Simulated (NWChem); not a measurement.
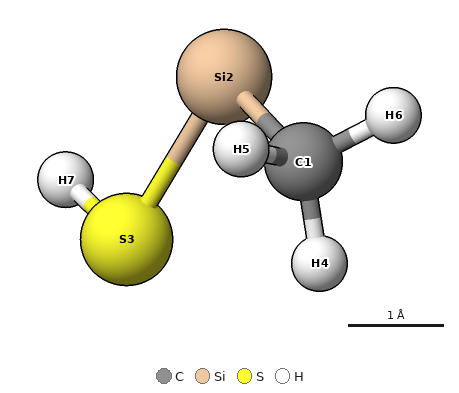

Figure 1. The structure (ball-and-stick view, seen at a tilt; atoms are numbered from 1 in the order of the input).

## Run report: CH4SSi, single-point calculation

- system: CH4SSi, SMILES C[Si]S
- method: MP2/6-31+G*, RHF (NWChem 7.3.0)

The program's output:
```
Northwest Computational Chemistry Package (NWChem) 7.3.0
             --------------------------------------------------------

           Job information
           ---------------

    nwchem branch   = 7.3.0
    use scalapack   = T
    input           = ch4ssi.nw
    prefix          = ch4ssi.
    data base       = ./ch4ssi.db
    status          = startup
    nproc           =        1

           Memory information
           ------------------

    heap     =     72089598 doubles =      550.0 Mbytes
    stack    =     72089595 doubles =      550.0 Mbytes
    global   =    144179200 doubles =     1100.0 Mbytes (distinct from heap & stack)
    total    =    288358393 doubles =     2200.0 Mbytes
    verify   = yes
    hardfail = no

           Directory information
           ---------------------

  0 permanent = .
  0 scratch   = .

                                NWChem Input Module
                                -------------------

                                    CH4SSi mp2
                                    ----------

                             Geometry "geometry" -> ""
                             -------------------------

 Output coordinates in a.u. (scale by  1.000000000 to convert to a.u.)

  No.       Tag          Charge          X              Y              Z
 ---- ---------------- ---------- -------------- -------------- --------------
    1 C                    6.0000    -1.59045020     1.18982826    -0.47760938
    2 Si                  14.0000     0.97485302     0.43733932     1.91988615
    3 S                   16.0000     2.49287001    -2.71755845    -0.07037340
    4 H                    1.0000    -2.25185434    -0.39451812    -1.62259444
    5 H                    1.0000    -0.80356824     2.61638251    -1.76470184
    6 H                    1.0000    -3.20370939     2.07667673     0.46026169
    7 H                    1.0000     4.38184025    -3.20813135     1.55516901

      Atomic Mass
      -----------

      C                 12.000000
      Si                27.976930
      S                 31.972070
      H                  1.007825

 Effective nuclear repulsion energy (a.u.)     132.1617093344

            Nuclear Dipole moment (a.u.)
            ----------------------------
        X                 Y               Z
 ---------------- ---------------- ----------------
    42.1138695200   -29.1288053900    21.5149098400

            XYZ format geometry
            -------------------
     7
 geometry
 C                    -0.84163006     0.62963005    -0.25274002
 Si                    0.51587004     0.23143002     1.01596007
 S                     1.31917009    -1.43807010    -0.03724000
 H                    -1.19163008    -0.20877001    -0.85864006
 H                    -0.42523003     1.38453010    -0.93384006
 H                    -1.69533012     1.09893008     0.24356001
 H                     2.31877017    -1.69767012     0.82296006

 ==============================================================================
                                internuclear distances
 ------------------------------------------------------------------------------
       center one      |      center two      | atomic units |       a.u.
 ------------------------------------------------------------------------------
    2 Si               |   1 C                |     3.59096  |     3.59096
    3 S                |   2 Si               |     4.02727  |     4.02727
    4 H                |   1 C                |     2.06364  |     2.06364
    5 H                |   1 C                |     2.07626  |     2.07626
    6 H                |   1 C                |     2.06609  |     2.06609
    7 H                |   3 S                |     2.53993  |     2.53993
 ------------------------------------------------------------------------------
                         number of included internuclear distances:          6
 ==============================================================================

 ==============================================================================
                                 internuclear angles
 ------------------------------------------------------------------------------
        center 1       |       center 2       |       center 3       |  degrees
 ------------------------------------------------------------------------------
    2 Si               |   1 C                |   4 H                |   116.01
    2 Si               |   1 C                |   5 H                |   106.69
    2 Si               |   1 C                |   6 H                |   110.16
    4 H                |   1 C                |   5 H                |   107.76
    4 H                |   1 C                |   6 H                |   109.34
    5 H                |   1 C                |   6 H                |   106.40
    1 C                |   2 Si               |   3 S                |    95.94
    2 Si               |   3 S                |   7 H                |    96.62
 ------------------------------------------------------------------------------
                            number of included internuclear angles:          8
 ==============================================================================

 Summary of "ao basis" -> "" (spherical)
 ------------------------------------------------------------------------------
       Tag                 Description            Shells   Functions and Types
 ---------------- ------------------------------  ------  ---------------------
 *                          6-31+G*                   on all atoms

                      Basis "ao basis" -> "ao basis" (spherical)
                      -----
  [basis functions not shown]

 Summary of "ao basis" -> "ao basis" (spherical)
 ------------------------------------------------------------------------------
       Tag                 Description            Shells   Functions and Types
 ---------------- ------------------------------  ------  ---------------------
 C                          6-31+G*                  8       18   4s3p1d
 Si                         6-31+G*                 10       22   5s4p1d
 S                          6-31+G*                 10       22   5s4p1d
 H                          6-31+G*                  2        2   2s

                                 NWChem SCF Module
                                 -----------------

                                    CH4SSi mp2

  ao basis        = "ao basis"
  functions       =    70
  atoms           =     7
  closed shells   =    20
  open shells     =     0
  charge          =   0.00
  wavefunction    = RHF
  input vectors   = atomic
  output vectors  = ./ch4ssi.movecs
  use symmetry    = F
  symmetry adapt  = F

 Forming initial guess at       0.1s

 Starting SCF solution at       0.9s

       Final RHF  results
       ------------------

         Total SCF energy =   -726.614858076659
      One-electron energy =  -1267.301178394095
      Two-electron energy =    408.524610982999
 Nuclear repulsion energy =    132.161709334436

        Time for solution =     18.2s

                   NWChem MP2 Semi-direct Energy/Gradient Module
                   ---------------------------------------------

                                    CH4SSi mp2

  Basis functions       =     70
  Molecular orbitals    =     70
  Frozen core           =     11
  Frozen virtuals       =      0
  Active alpha occupied =      9
  Active beta occupied  =      9
  Active alpha virtual  =     50
  Active beta virtual   =     50
  Use MO symmetry       = F
  Use skeleton AO sym   = F

  AO/Fock/Back tols     =   1.0D-11  1.0D-11  1.0D-11

 GA uses MA = F    GA memory limited = T

 Available:
  local mem=  1.26D+08
 global mem=  1.44D+08
 local disk=  0.00D+00
   1 passes of   9:        3145728                      21471                   3781436.
   1 passes of   9: M    126153191           G      144169400           F     123007463.

 Semi-direct pass number   1 of   1  for RHF alpha+beta  at       19.1s
 Done moints_semi at       21.6s
 Done maket at       21.6s
 Done multipass loop at       21.6s

          -------------------------------------------
          SCF energy                -726.614858076659
          Correlation energy          -0.324289610058
          Singlet pairs               -0.214332476254
          Triplet pairs               -0.109957133804
          Total MP2 energy          -726.939147686717
          -------------------------------------------

          ---------------------------------------------------
                    Spin Component Scaled (SCS) MP2
          Same spin pairs                     -0.073304755870
          Same spin scaling factor             0.333333333333
          Opposite spin pairs                 -0.250984854188
          Opposite spin scaling fact.          1.200000000000
          SCS-MP2 correlation energy          -0.325616743649
          Total SCS-MP2 energy              -726.940474820309
          ---------------------------------------------------

 -----------------------
 Task  times  cpu:       21.6s     wall:       21.6s
 Total times  cpu:       21.6s     wall:       21.6s
```

This output came from the following input.

Input file:
```
start ch4ssi
title "CH4SSi mp2"
memory 2200 mb
charge 0

geometry units bohr noautosym nocenter noautoz
 C     -1.59045020     1.18982826    -0.47760938
 Si     0.97485302     0.43733932     1.91988615
 S      2.49287001    -2.71755845    -0.07037340
 H     -2.25185434    -0.39451812    -1.62259444
 H     -0.80356824     2.61638251    -1.76470184
 H     -3.20370939     2.07667673     0.46026169
 H      4.38184025    -3.20813135     1.55516901
end

basis spherical bse
 * library 6-31+G*
end

scf
 thresh 1e-08
 maxiter 80
 print low
end

mp2
 freeze core 11
 tight
end

task mp2 energy
```

Launch command:
```bash
nwchem ch4ssi.nw > ch4ssi.out
```

Results in brief:

```tsv
quantity	value
outcome	converged
total energy	−726.939148 hartree
SCF energy	−726.614858 hartree
correlation energy	−0.324290 hartree
basis functions	70
hardware	1 thread of Intel Xeon @ 2.50GHz (Skylake/Cascade Lake), 16 GiB of memory available, shared host
wall time	23 s
peak memory	0.14 GiB
```
